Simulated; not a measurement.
**How many bands does the GW gap of WSSe/WSSe (bilayer of trigonal-prismatic sheets) need?**

Wanted: a G0W0 gap for WSSe/WSSe (bilayer of trigonal-prismatic sheets) that is converged in bands and cutoff, or an estimate of the limit.

Method: G0W0 on PBE, plane waves, PAW; PAW set soft_1.

**1. Set-up**

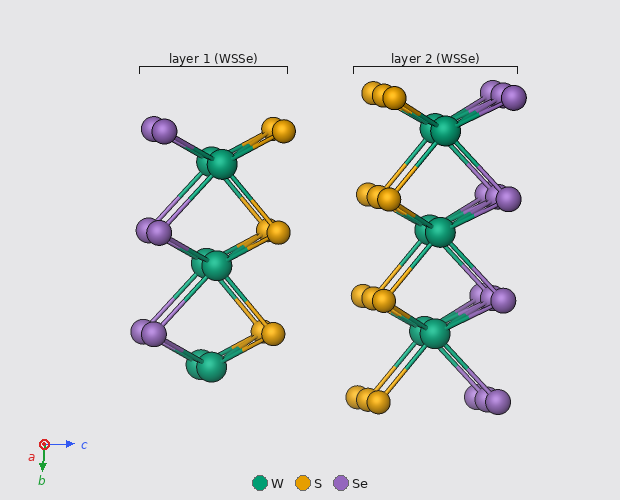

The cell as given, from the side, with the c axis across the page (tungsten teal, sulfur orange, selenium purple). 2×3×1 cells are drawn. Bonds to atoms that aren't drawn are left out. Some periodic images of atoms are drawn too.

The cell holds 6 atoms: 2 W, 2 S and 2 Se. Its edges and angles: a = 3.221 Å, b = 3.221 Å, c = 42.000 Å, α = 90.0°, β = 90.0°, γ = 120.0°. Regions: layer 1 (WSSe), 3 atoms (1 W, 1 S and 1 Se); layer 2 (WSSe), 3 atoms (1 W, 1 S and 1 Se). Vacuum lies along c.

The structure was relaxed with PBE-D3(BJ). The runs that relaxed it are not among those shown. Spin-orbit coupling is left out unless a step names it. The Coulomb interaction is cut off across the vacuum.

**2. 224 empty bands, screening to 41 eV**

Now the one-shot GW correction: screening in the RPA, then the self-energy of the levels asked for. This step takes PAW set soft_1 files.

File input.yaml:

```yaml
crystal:
  lattice:
    - [3.2206075182, 0.0, 0.0]
    - [-1.6103037591, 2.7891279264, 0.0]
    - [0.0, 0.0, 42.0]
  atoms:
    - { symbol: W, position: [0.3333333333, 0.6666666667, 0.4291374954] }
    - { symbol: S, position: [0.6666666667, 0.3333333333, 0.4657719506] }
    - { symbol: Se, position: [0.6666666667, 0.3333333333, 0.3882239616] }
    - { symbol: W, position: [0.6666666667, 0.3333333333, 0.5708793871] }
    - { symbol: S, position: [0.0, 0.0, 0.5342191129] }
    - { symbol: Se, position: [0.0, 0.0, 0.6117760384] }
  periodic: [true, true, false]
kpoints:
  mp_grid: { grid: [6, 6, 1] }
hamiltonian:
  xc: pbe
  pseudopotentials: { kind: paw, paw: { folder: soft_1 } }
scf:
  occupations: { method: fixed }
gw:
  n_empty_bands: 224
  ecut_chi: 41
  qp_bands: [v2, c2]
  qp_kpoints: band_edges
  screening: { model: contour_deformation }
```

Started as:

```bash
$ dft run input.yaml --threads 4 --pin off --max-ram 17510MiB --backend cpu --events-out ev --progress --plain --runs-dir out
```

Numbers of over 12 decimals in the logs are rounded to 6 here.

The program printed:

```text
Engine: dft, aarch64-unknown-linux-gnu
Pseudopotentials: kind: paw
Pseudopotential: W, paw, valence charge 14, recommended cutoff 420 eV (normal), soft_1/W.paw
Pseudopotential: S, paw, valence charge 6, recommended cutoff 420 eV (normal), soft_1/S.paw
Pseudopotential: Se, paw, valence charge 16, recommended cutoff 420 eV (normal), soft_1/Se.paw
Functional definition: PBE
  parameter kappa = 0.804
  parameter beta = 0.066725
  exchange = pbe_x(kappa = kappa, mu = beta*pi^2/3)
  correlation = pbe_c(beta = beta)
Crystal: 6 atoms, lattice volume = 377.273 Å³
Basis set: ecut = 420 eV, 7485 PW (Γ)
Bands: 44, of which v1, the nominal top of the filled ones, is band 36 counted from 1 (35 counted from 0)
Symmetry: 6 space group operations
Space group: P3m1 (ITA 156), of the structure as read, at distance tolerance 7.2e-5 Å
k-points: 7 of 36 (time reversal used)
Non-local potential: W, projectors of the file, l = 0: 3, l = 1: 2, l = 2: 2, l = 3: 1
Non-local potential: S, projectors of the file, l = 0: 2, l = 1: 2, l = 2: 1
Non-local potential: Se, projectors of the file, l = 0: 2, l = 1: 2, l = 2: 3, l = 3: 1
PAW form: soft (Blöchl's): semilocal exchange-correlation on the pseudo side does not see the compensation charge
PAW one-centre angular grid: W, 590 points (default); XC on 64 Gauss nodes
PAW one-centre angular grid: S, 110 points (default); XC on 64 Gauss nodes
PAW one-centre angular grid: Se, 590 points (default); XC on 64 Gauss nodes
Initial density: superposition of atomic densities (neutral atoms: chi_scale 0, normalization atom)
Initial wavefunctions: pseudopotential atomic-orbital guess
Functional: x = pbe(κ = 0.804, μ = 0.219515), c = pbe(β = 0.066725)
SCF iter   1: F=—  HF=-33518.875920 eV  |F-HF|=—  |Δ(HF+E_count)|=         —  Δρ=2.21e-2  dr2=2.99e0  ethr=3.10e-3  ⟨swp⟩=6.9  Hψ=1496  notcnv=0  defer=36
preconditioner: auto → Resta (q_TF=auto, 2.070 Å⁻¹)  ε∞=2.7  [insulator: Δε(μ)=1.211 eV  Ē_g=8.836 eV  n_scr=26 (ndim 8)  ℏωp=11.5 eV  f_vac=0.685  ε∞_Penn≈2.7  vacuum switching on, ρ_ref=5.7e-3 e/Å³]
SCF iter   2: F=—  HF=-33518.331771 eV  |F-HF|=—  |Δ(HF+E_count)|=   5.44e-1  Δρ=1.12e-2  dr2=1.57e0  ethr=3.10e-3  ⟨swp⟩=4.0  Hψ=609  notcnv=0  defer=35
SCF iter   3: F=—  HF=-33518.274716 eV  |F-HF|=—  |Δ(HF+E_count)|=   5.71e-2  Δρ=7.40e-3  dr2=1.38e0  ethr=2.19e-3  ⟨swp⟩=4.4  Hψ=628  notcnv=0  defer=40
SCF iter   4: F=—  HF=-33518.146668 eV  |F-HF|=—  |Δ(HF+E_count)|=   1.28e-1  Δρ=2.65e-3  dr2=2.86e-2  ethr=1.92e-3  ⟨swp⟩=3.4  Hψ=451  notcnv=0  defer=40
SCF iter   5: F=—  HF=-33518.155688 eV  |F-HF|=—  |Δ(HF+E_count)|=   9.02e-3  Δρ=1.71e-3  dr2=1.13e-2  ethr=3.98e-5  ⟨swp⟩=4.3  Hψ=692  notcnv=0  defer=42
SCF iter   6: F=—  HF=-33518.153821 eV  |F-HF|=—  |Δ(HF+E_count)|=   1.87e-3  Δρ=4.14e-4  dr2=9.04e-4  ethr=1.57e-5  ⟨swp⟩=3.4  Hψ=609  notcnv=0  defer=41
SCF iter   7: F=—  HF=-33518.153997 eV  |F-HF|=—  |Δ(HF+E_count)|=   1.76e-4  Δρ=1.65e-4  dr2=2.04e-4  ethr=1.26e-6  ⟨swp⟩=2.9  Hψ=540  notcnv=0  defer=41
SCF iter   8: F=—  HF=-33518.154071 eV  |F-HF|=—  |Δ(HF+E_count)|=   7.44e-5  Δρ=1.15e-4  dr2=5.81e-4  ethr=2.83e-7  ⟨swp⟩=3.9  Hψ=628  notcnv=0  defer=42  recentre
SCF iter   9: F=—  HF=-33518.154032 eV  |F-HF|=—  |Δ(HF+E_count)|=   3.92e-5  Δρ=4.56e-5  dr2=2.08e-5  ethr=2.83e-7  ⟨swp⟩=2.7  Hψ=418  notcnv=0  defer=40
SCF iter  10: F=—  HF=-33518.154029 eV  |F-HF|=—  |Δ(HF+E_count)|=   2.73e-6  Δρ=1.76e-5  dr2=1.30e-6  ethr=2.89e-8  ⟨swp⟩=3.3  Hψ=520  notcnv=0  defer=39
SCF iter  11: F=—  HF=-33518.154028 eV  |F-HF|=—  |Δ(HF+E_count)|=   4.66e-7  Δρ=6.61e-6  dr2=2.06e-7  ethr=1.81e-9  ⟨swp⟩=3.0  Hψ=631  notcnv=0  defer=39
SCF iter  12: F=—  HF=-33518.154029 eV  |F-HF|=—  |Δ(HF+E_count)|=   1.12e-7  Δρ=2.94e-6  dr2=1.25e-7  ethr=1.39e-10  ⟨swp⟩=19.6  Hψ=1763  notcnv=0
SCF iter  13: F=—  HF=-33518.154029 eV  |F-HF|=—  |Δ(HF+E_count)|=   1.99e-8  Δρ=1.94e-6  dr2=1.01e-7  ethr=1.39e-10  ⟨swp⟩=3.0  Hψ=619  notcnv=0
SCF iter  14: F=-33518.154029 eV  HF=-33518.154029 eV  |F-HF|=1.46e-8  |Δ(HF+E_count)|=   3.66e-9  Δρ=8.06e-7  dr2=1.78e-8  ethr=1.39e-10  ⟨swp⟩=2.0  Hψ=574  notcnv=0
SCF 1 converged in 14 iterations: F = -33518.154029 eV  dr2 = 1.78e-8
  greatest PAW one-centre occupation: 1.000 electrons in one spin orbital (limit 2), on the Se atom at site 5 (counted from 0), in its partial waves of l = 2
NSCF: frozen V_eff on 7 k-points
G₀W₀ screening: q 1/7
[... further progress lines ...]
SCF converged after 14 iterations
Free energy (F): -33518.154029 eV
Harris-Foulkes:  -33518.154029 eV  (|F-HF|=1.46e-8)
Internal energy: -33518.154029 eV  (E = F + TS)
E sigma→0 (E₀):  -33518.154029 eV
Fermi energy:    -4.398304 eV
--- Per-component energies (eV) ---
  E_band       = -2258.188282
  E_kinetic    = 1279.421157
  E_local      = -334160.408797  (includes V_loc(G=0)·N_el)
  E_nonlocal   = -690.136400
  E_hartree    = 166421.385415
  E_xc         = -884.952947
  E_vxc        = -811.118726  (∫ρ·V_xc dr)
  E_paw        = -22632.094870  (= ΣΔE_a)
  E_vpaw       = -718.743432  (= ΣTr[D̂ρ^β])
  E_aug_tail   = -0.000431  (compensation charges beyond the density's cutoff)
  E_ewald      = 157148.632843
  E_smearing   = -0.000000  (= −TS)
  E_closure    = -0.000000  (closes the sum)
  Σ components = -33518.154029   (vs F -33518.154029, Δ=0.00e0)
--- Band table (eV; the first three rows and the last of 7) ---
  k-point 0: bands = [... 32 lower, -6.2034, -6.2034, -5.4940, -4.3983, -2.1568, -2.1568, -2.0008, -2.0008, ... 4 higher]
  k-point 1: bands = [... 32 lower, -6.5503, -6.3701, -5.6010, -5.1424, -2.9110, -2.7055, -2.3544, -2.2667, ... 4 higher]
  k-point 2: bands = [... 32 lower, -6.3327, -6.2871, -6.2280, -6.0784, -2.8494, -2.5957, -2.5949, -2.4620, ... 4 higher]
  k-point 6: bands = [... 32 lower, -7.4865, -7.3253, -5.0767, -4.9797, -3.2627, -3.1771, -2.0621, -1.9859, ... 4 higher]
--- G₀W₀: contour deformation, 7 samples at zero and on the imaginary axis and 1 off it, 36 q-points, 224 empty bands' worth ---
  eigenvalues of the whole cell's RPA ε∞ on this k-mesh (on a slab, of 1 + 4πα/V) = 1.2512, 5.2838, 5.2838; static W/v taken at q = 0 is 0.347430
  gw.qp_kpoints: band_edges: 5 of 7 stored k-points solved, in 1 pass; an edge of the gap read off the rows below is read off those points alone
    valence top: of the k-points left out ik 3 came nearest to being solved in a further pass, in band 36 (counted from 1, as in the quasiparticle table): it holds the edge there only if its correction is more favourable than any solved in that band by at least 1.491 eV; those differ by 0.118 eV
    conduction bottom: of the k-points left out ik 2 came nearest to being solved in a further pass, in band 37 (counted from 1, as in the quasiparticle table): it holds the edge there only if its correction is more favourable than any solved in that band by at least 0.523 eV; those differ by 0.202 eV
    ik  band        ε_KS         Σx   Σc(E_QP)       V_xc       Z   E_QP_lin       E_QP  E_QP is
     0    35     -5.4940   -18.2251     1.2732   -17.0629  0.7420    -5.3832    -5.3829  root
     0    36     -4.3983   -19.1526     1.0876   -18.3350  0.7514    -4.1294    -4.1283  root
     0    37     -2.1568   -13.8583    -3.5953   -18.3355  0.7461    -1.2504    -1.2749  root
     0    38     -2.1568   -13.8583    -3.5953   -18.3355  0.7461    -1.2504    -1.2749  root
     1    35     -5.6010   -18.8038     1.4140   -17.5380  0.7412    -5.4533    -5.4528  root
     1    36     -5.1424   -19.0081     1.3951   -17.8213  0.7471    -4.9349    -4.9341  root
     1    37     -2.9110   -12.9826    -3.2887   -16.9883  0.7543    -2.1802    -2.1940  root
     1    38     -2.7055   -13.2466    -3.3730   -17.3871  0.7539    -1.9207    -1.9379  root
     4    35     -5.8012   -19.2821     1.6825   -17.7564  0.7409    -5.6448    -5.6443  root
     4    36     -5.7025   -19.3307     1.6872   -17.8031  0.7407    -5.5434    -5.5429  root
     4    37     -3.3724   -13.1060    -3.1790   -16.9644  0.7566    -2.6819    -2.6930  root
     4    38     -3.0739   -13.5550    -3.3056   -17.6110  0.7533    -2.3087    -2.3236  root
     5    35     -5.6031   -18.6068     1.3981   -17.3477  0.7460    -5.4644    -5.4641  root
     5    36     -5.4827   -18.7156     1.4045   -17.4630  0.7461    -5.3312    -5.3308  root
     5    37     -2.7858   -14.5711    -3.4844   -18.8230  0.7453    -2.0009    -2.0183  root
     5    38     -2.5910   -14.7345    -3.5295   -19.0592  0.7430    -1.7755    -1.7958  root
     6    35     -5.0767   -18.6268     0.9097   -17.9090  0.7487    -4.8854    -4.8848  root
     6    36     -4.9797   -18.6628     0.9100   -17.9510  0.7488    -4.7821    -4.7815  root
     6    37     -3.2627   -15.6392    -3.3107   -19.7970  0.7472    -2.3959    -2.4155  root
     6    38     -3.1771   -15.6251    -3.3050   -19.7790  0.7473    -2.3083    -2.3282  root
```

Run time: 1.9 min. Hardware: 4 threads of Arm Neoverse V1, shared host; peak memory 2.6 GiB.

The column dr2 measures how far the density is from self-consistency, as an energy; F and HF (Harris–Foulkes) agree once it is small.

Numbers from this step:

| Item | Value |
| --- | --- |
| bands summed | 260 |
| plane waves in the screening matrix | 229 |
| q-points in the mesh | 36 |
| G0W0 gap on the mesh | 1.435 eV |
| k of the valence top | 0, 0, 0 |
| k of the conduction bottom | 0.1667, 0.1667, 0 |
| starting gap on the mesh | 1.026 eV |
| Z at the valence top | 0.7514 |
| Z at the conduction bottom | 0.7566 |
| least direct G0W0 gap on the computed points | 2.366 eV |

The gap on the mesh goes from 1.03 eV to 1.44 eV, a correction of +0.41 eV. Between the two edge states, bare exchange in place of the xc potential would open the gap by 4.68 eV, and correlation takes back 4.27 eV.

**3. 556 empty bands, screening to 75 eV**

Another rung: the empty bands reach about as high as the screening cutoff, so the two stay in balance.

input.yaml, as its differences from that of step 2:

```diff
@@ -20,5 +20,6 @@
   occupations: { method: fixed }
+  convergence: { dr2_threshold: 1.0e-10 }
 gw:
-  n_empty_bands: 224
-  ecut_chi: 41
+  n_empty_bands: 556
+  ecut_chi: 75.0
   qp_bands: [v2, c2]
```

The program printed:

```text
[...]
Crystal: 6 atoms, lattice volume = 377.273 Å³
Basis set: ecut = 420 eV, 7485 PW (Γ)
Bands: 44, of which v1, the nominal top of the filled ones, is band 36 counted from 1 (35 counted from 0)
Symmetry: 6 space group operations
[...]
k-points: 7 of 36 (time reversal used)
[...]
SCF iter   1: F=—  HF=-33518.875920 eV  |F-HF|=—  |Δ(HF+E_count)|=         —  Δρ=2.21e-2  dr2=2.99e0  ethr=3.10e-3  ⟨swp⟩=6.9  Hψ=1496  notcnv=0  defer=36
[...]
SCF iter  16: F=-33518.154029 eV  HF=-33518.154029 eV  |F-HF|=1.67e-10  |Δ(HF+E_count)|=  4.37e-11  Δρ=1.11e-7  dr2=6.28e-11  ethr=1.00e-12  ⟨swp⟩=18.9  Hψ=2075  notcnv=0
SCF 1 converged in 16 iterations: F = -33518.154029 eV  dr2 = 6.28e-11
[...]
NSCF: frozen V_eff on 7 k-points
G₀W₀ screening: q 1/7
[... further progress lines ...]
SCF converged after 16 iterations
Free energy (F): -33518.154029 eV
[...]
Internal energy: -33518.154029 eV  (E = F + TS)
E sigma→0 (E₀):  -33518.154029 eV
Fermi energy:    -4.398274 eV
[...]
--- Band table (eV; the first three rows and the last of 7) ---
  k-point 0: bands = [... 32 lower, -6.2034, -6.2034, -5.4939, -4.3983, -2.1567, -2.1567, -2.0007, -2.0007, ... 4 higher]
  k-point 1: bands = [... 32 lower, -6.5502, -6.3700, -5.6010, -5.1423, -2.9109, -2.7054, -2.3543, -2.2666, ... 4 higher]
  k-point 2: bands = [... 32 lower, -6.3326, -6.2871, -6.2279, -6.0784, -2.8494, -2.5956, -2.5948, -2.4620, ... 4 higher]
  k-point 6: bands = [... 32 lower, -7.4865, -7.3252, -5.0767, -4.9797, -3.2626, -3.1771, -2.0621, -1.9858, ... 4 higher]
[...]
0    35     -5.4939   -18.2251     0.9930   -17.0629  0.7357    -5.6639    -5.6631  root
     0    36     -4.3983   -19.1526     0.7461   -18.3350  0.7432    -4.4698    -4.4697  root
     0    37     -2.1567   -13.8583    -3.9175   -18.3355  0.7386    -1.5884    -1.5971  root
     0    38     -2.1567   -13.8583    -3.9175   -18.3355  0.7386    -1.5884    -1.5971  root
     1    35     -5.6010   -18.8038     1.1207   -17.5380  0.7343    -5.7465    -5.7461  root
     1    36     -5.1423   -19.0081     1.0768   -17.8213  0.7395    -5.2525    -5.2523  root
     1    37     -2.9109   -12.9826    -3.5797   -16.9883  0.7479    -2.4806    -2.4849  root
     1    38     -2.7054   -13.2466    -3.6669   -17.3871  0.7477    -2.2259    -2.2317  root
[...]
6    35     -5.0767   -18.6268     0.6012   -17.9090  0.7423    -5.1935    -5.1933  root
     6    36     -4.9797   -18.6628     0.5994   -17.9510  0.7423    -5.0922    -5.0920  root
     6    37     -3.2626   -15.6392    -3.6472   -19.7970  0.7395    -2.7461    -2.7521  root
     6    38     -3.1771   -15.6251    -3.6429   -19.7790  0.7396    -2.6602    -2.6662  root
```

Elapsed: 11 min, on 4 threads; peak memory 7 GiB; 43 min of CPU time.

Numbers from this step:

```yaml
bands_summed: 592
plane_waves_in_the_screening_matrix: 539
q_points_in_the_mesh: 36
g0w0_gap_on_the_mesh: 1.498 eV
k_of_the_valence_top: 0, 0, 0
k_of_the_conduction_bottom: 0.1667, 0.1667, 0
starting_gap_on_the_mesh: 1.026 eV
z_at_the_valence_top: 0.7432
z_at_the_conduction_bottom: 0.7504
least_direct_g0w0_gap_on_the_computed_points: 2.340 eV
```

Against the run with 6×6×1 mesh, 224 empty bands, screening to 41 eV, PAW set soft_1 files, the gap moves by +0.06 eV.

**4. The runs together**

Times are wall times on 4 threads of Arm Neoverse V1, shared host, good to a factor of about two.

```csv
mesh,files,frequency,bands summed,cutoff (eV),start (eV),G0W0 (eV),time,host memory (GiB)
6×6×1,PAW set soft_1,contour deformation,260,41,1.026,1.435,1.9 min,2.6
6×6×1,PAW set soft_1,contour deformation,592,75,1.026,1.498,11 min,7.0
```

How the two edges are built up, in eV (the quasiparticle level is the starting level plus Σx plus Σc less Vxc):

```csv
run,edge,start,Σx,Σc,Vxc,Z,QP
260 bands,valence top,-4.40,-19.15,1.09,-18.34,0.75,-4.13
260 bands,conduction bottom,-3.37,-13.11,-3.18,-16.96,0.76,-2.69
592 bands,valence top,-4.40,-19.15,0.75,-18.34,0.74,-4.47
592 bands,conduction bottom,-3.37,-13.11,-3.46,-16.96,0.75,-2.97
```

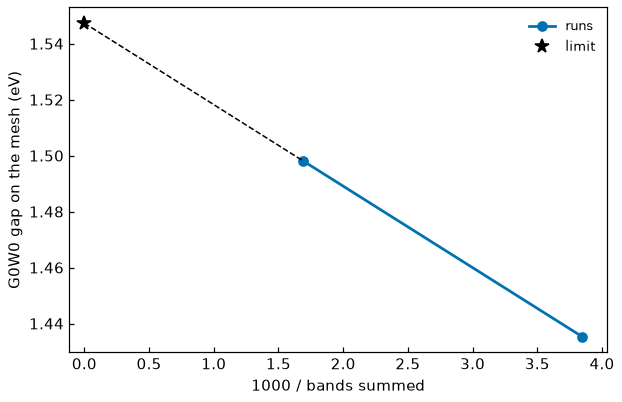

The gap against one over the number of bands; the dashed line carries the two highest rungs to the limit.

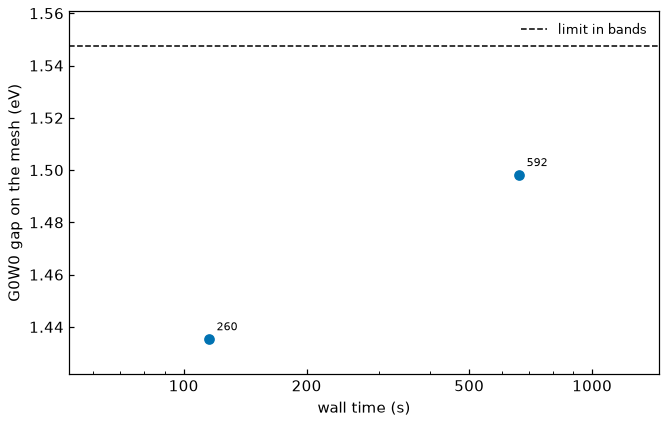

Result against wall time.

**5. Summary of results**

```yaml
260_bands_41_ev: 1.435 eV
592_bands_75_ev: 1.498 eV
estimated_limit_in_bands_and_cutoff: 1.55 eV
mesh_and_start: 6×6×1, PBE
```

What this shows: A line in one over the bands through the two rungs gives 1.55 eV, +0.05 eV from the top rung; with two points alone it is an unchecked estimate. The rungs stand 0.11 eV (260 bands) and 0.05 eV (592 bands) from it. From 260 to 592 bands the gap moves by +0.06 eV while the time grows 5.7-fold. Σc changes by −0.34 eV at the valence top and −0.28 eV at the conduction bottom, so the levels themselves move more than the gap between them. The mesh in the plane is coarse for a sheet; gap and any exciton binding can still move on denser ones. The many-body steps are scalar-relativistic: spin-orbit coupling is not in them.

[Paths, hosts, dates, memory and timing lines, banners, echoed tables and standing remarks are left out of the program output.]

[Logs are printed without paths, hosts, clocks, repeated set-up lines and the standing remarks that a program may print on its own settings, such as how far it seeks lower states.]

[Runs of the session that timed out or met a known fault of the program may be left out.]

[Cells called generated may have been cut or substituted from an entry of the Crystallography Open Database or the Materials Project.]

[Hosts, paths, dates, database ids (printed as entryN), source tags and the programs' standing remarks are cut or masked in the printed files.]
